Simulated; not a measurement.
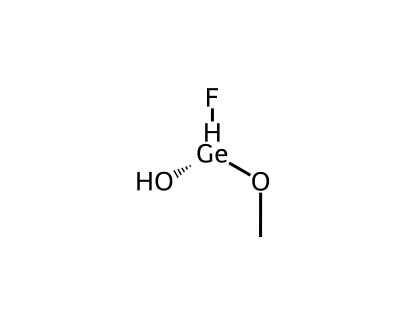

Structural formula above. The geometry was computed by an optimisation with PBE0-D4/def2-TZVP. No frequency run is at hand to confirm it as a minimum.

Describe the 3D structure.

Formula CH5FGeO2. SMILES: `C[O][Ge@H]([OH])[F]`. The point group is C1. Coordination: 1 C tetrahedral; 2 O bent; 1 Ge tetrahedral.

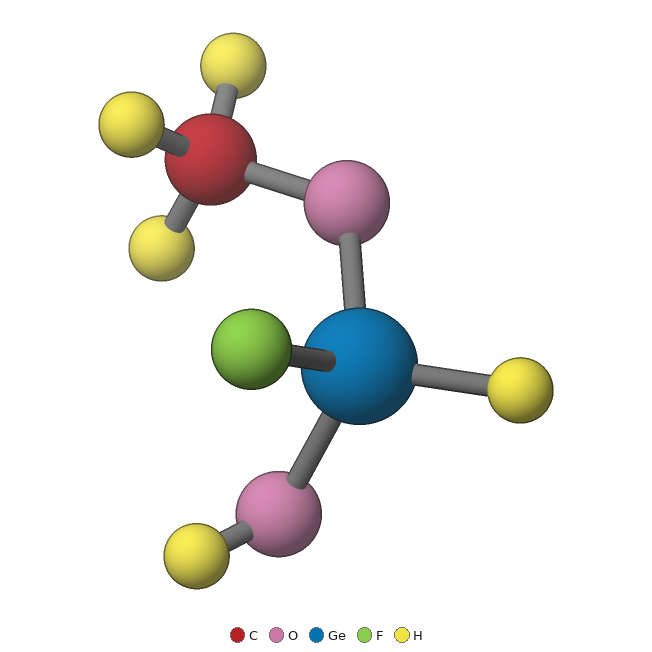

The PBE0-D4/def2-TZVP relaxation behind this (10 atoms in its input) took 46 s on one NVIDIA H100 GPU, with 2 threads of AMD EPYC 7R13. The host and GPU were shared, so the time is rough. The program was a development build.
